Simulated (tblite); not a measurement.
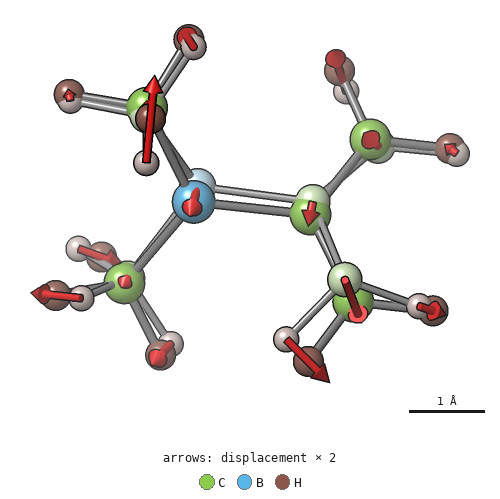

This is a relaxation of C5H10B (multiplicity 2). The starting structure is drawn faded, the final one solid; red arrows show the displacements, 2 times their true length. The two geometries are superimposed by the best rigid fit.

The picture is a ball-and-stick view, seen face on.

Theory: GFN2-xTB geometry optimisation, gas phase in tblite 0.8.0. 

> What happened in the run?

Over 108 geometry steps the energy falls by 33.3 kcal/mol. The largest moves after the best rigid fit, 0.61 Å, are those of H atoms. Largest moves by element: H 0.61 Å, C 0.58 Å, B 0.39 Å. Among the contacts that change: C–C 1.504 → 1.383 Å, C–C 1.325 → 1.383 Å, C–H 1.123 → 1.075 Å, B–C 1.602 → 1.575 Å. Among the angles between lasting bonds that change: C–C–H 105.4° → 121.4°, C–C–H 107.3° → 121.4°, C–B–C 112.6° → 120.5°.

Timing: the GFN2-xTB geometry optimisation behind this (16 atoms in its input) took 0.29 s of wall time on one thread of AMD EPYC 9B45, with a peak memory of 0.18 GiB. The host was shared with other jobs, which can slow a run.
